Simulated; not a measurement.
# Calculations on C3H8BClS

## 1. Relaxation

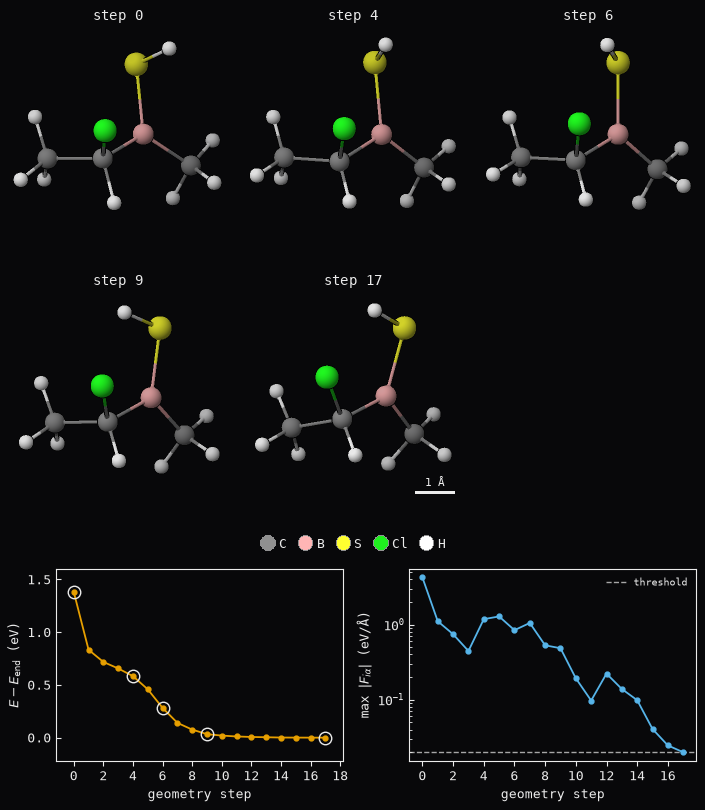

Frames of a relaxation of C3H8BClS, marked on the history of the run. A ball-and-stick model, seen from a free direction.

The run was meant to prepare an end point of a later path (hydrogen shift) calculation, from a guessed geometry; whether the relaxed structure still is that end point isn't judged here.

The calculation used an electronic-structure code, RKS PBE0/6-31G.

Input
```yaml
crystal:
  periodic: [false, false, false]
  atoms:
    - { symbol: C, position_ang: [-0.0662, -1.9832, 0.5185] }
    - { symbol: B, position_ang: [0.4433, -0.4891, 0.1864] }
    - { symbol: S, position_ang: [2.2402, -0.2651, -0.2503] }
    - { symbol: C, position_ang: [-0.4608, 0.7866, 0.2225] }
    - { symbol: C, position_ang: [-0.6089, 1.4557, -1.153] }
    - { symbol: Cl, position_ang: [0.0275, 1.9459, 1.4614] }
    - { symbol: H, position_ang: [-0.8853, -2.1921, -0.217] }
    - { symbol: H, position_ang: [0.7394, -2.67, 0.4266] }
    - { symbol: H, position_ang: [-0.5298, -1.9377, 1.576] }
    - { symbol: H, position_ang: [2.6181, -0.0787, 1.1389] }
    - { symbol: H, position_ang: [-1.5628, 0.4341, 0.5319] }
    - { symbol: H, position_ang: [0.403, 1.8649, -1.4193] }
    - { symbol: H, position_ang: [-1.0186, 0.7765, -1.9245] }
    - { symbol: H, position_ang: [-1.352, 2.3227, -1.0692] }
basis:
  gaussian: { orbitals: "6-31G" }
hamiltonian:
  xc: pbe0
relax:
  f_tol: 0.02
  max_steps: 50
output:
  orbitals: {}
```

Run as
```bash
dft run input.yaml --threads 1 --pin off --max-ram 2048MiB --backend cpu --events-out ev --progress --plain --runs-dir out
```

Describe the path.

Answer. The atom that moves furthest after the best rigid fit is S3 (1.01 Å). Largest moves by element: S 1.01 Å, H 0.91 Å, Cl 0.58 Å, C 0.36 Å, B 0.27 Å. Near-neighbour distances that change, for instance: C4–Cl6 1.766 → 1.899 Å, C4–H11 1.198 → 1.095 Å, S3–H10 1.452 → 1.376 Å, C1–H9 1.156 → 1.101 Å. Bond angles that change, for instance: B2–C1–H7 105.6° → 112.6°, H8–C1–H9 114.1° → 107.1°, C1–B2–C4 124.6° → 118.0°. Among other motions, groups turn about B2–S3 by about 85°, B2–C4 by about 40°, C1–B2 by about 20°. The energy falls by 1.381 eV in 17 geometry steps. Largest force component: 4.2 eV/Å at the start, 0.02 eV/Å at the end. The run took 2 min on 1 thread of Arm Neoverse V1 (shared host), peak memory 0.2 GiB. From step 0 to 4: H10 moves most (0.54 Å), energy −0.798 eV. From step 4 to 6: H10 moves most (0.37 Å), energy −0.301 eV. From step 6 to 9: S3 moves most (0.37 Å), energy −0.249 eV. From step 9 to 17: H10 moves most (0.44 Å), energy −0.033 eV.

## 2. Relaxation

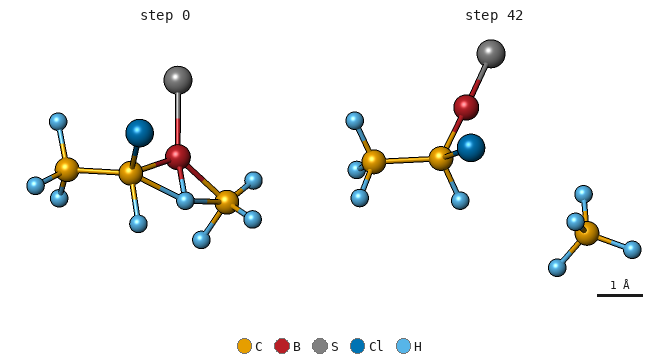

The structure of C$_{3}$H$_{8}$BClS before (left) and after (right) a relaxation, at one scale.

The picture is a ball-and-stick view, seen at a tilt.

The run was meant to prepare an end point of a later path (hydrogen shift) calculation, from a guessed geometry; whether the relaxed structure still is that end point isn't judged here.

Theory: RKS PBE0/6-31G. Set-up: no spin polarisation; force threshold 0.02 eV/Å; at most 50 steps.

Question: Describe what moved and what it gained.

Answer: An H atom moves most after the best rigid fit: 1.49 Å. By element the largest moves are H 1.49 Å, B 1.46 Å, C 1.08 Å, S 0.82 Å, Cl 0.37 Å. Among the contacts that change: B–H 1.170 → 3.719 Å, B–C 1.613 → 3.950 Å, C–H 1.466 → 3.372 Å, C–H 1.506 → 1.093 Å. Bonds break: B–C (1.61 → 3.95 Å), B–H (1.17 → 3.72 Å). Among the angles between lasting bonds that change: S–B–C 117.7° → 177.4°, B–C–Cl 113.1° → 106.0°, H–C–H 114.1° → 109.2°. After 38 accepted moves (42 points after the start) the energy has fallen by 4.585 eV. Largest force component: 8.1 eV/Å at the start, 0.0041 eV/Å at the end. The line search rejected the trial steps at points 29, 30, 33, 36 of the run, counted from 0. The forces were under the threshold at step 31 (counted from 0), but the run went on from there. The run took 4.4 min on 1 thread of Arm Neoverse V1 (shared host), peak memory 0.23 GiB.

## 3. Path

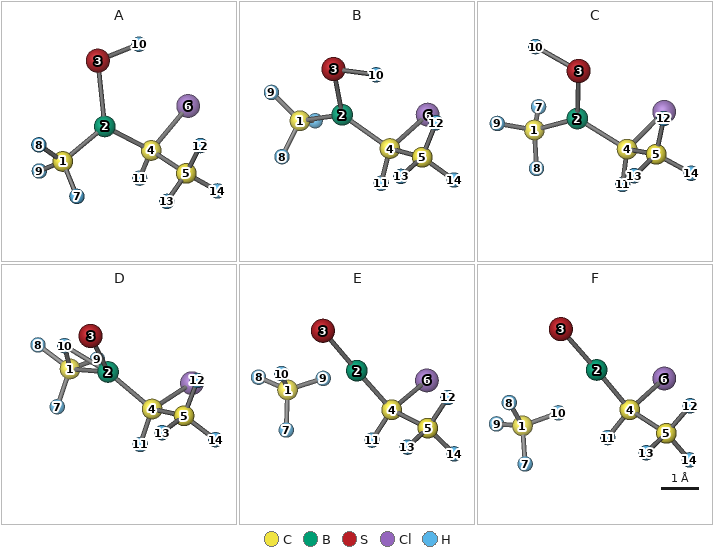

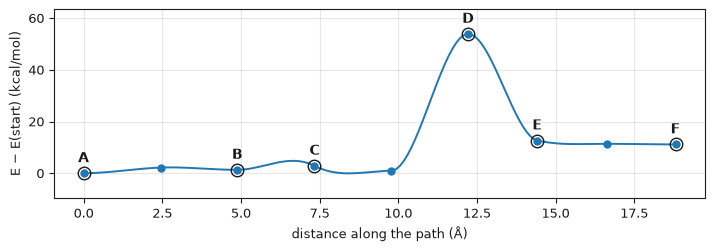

A search for the minimum-energy path of C3H8BClS by the nudged elastic band. Images are numbered from 0 (start) to 8 (end). Frames A to F are images 0, 2, 3, 5, 6, 8. The picture is a ball-and-stick view, seen at a tilt.

The calculation used an electronic-structure code, RKS PBE0/6-31G. Settings: 7 movable images; climbing image; force threshold 0.03 eV/Å; iteration limit 33; starting path through a guess of the saddle point.

Describe the mechanism and the energy profile.

The path has more than one stage, and so few images may leave a stage unresolved. Breaking: C1–B2 (1.57 → 1.75 at the top → 3.95 Å), S3–H10 (1.38 → 1.79 at the top → 4.68 Å). Forming: C1–H10 (3.90 → 1.35 at the top → 1.09 Å). Forward barrier 53.9 kcal/mol, backward barrier 42.8 kcal/mol, with image 5 at the top; the reaction energy is +11.2 kcal/mol. The profile has 3 maxima (images 1, 3, 5) with a dip at image 4 (+1.0 kcal/mol), so the process runs in steps. The band converged in 26 iterations. The largest component of the band force went from 12 to 0.029 eV/Å. The climbing image converged on the top of the path. Its vibrational analysis gives one imaginary mode (1160i cm⁻¹), as a transition state must have.

Cost: 18 min on 1 thread of Arm Neoverse V1, with other jobs on the host, peak memory 0.2 GiB.
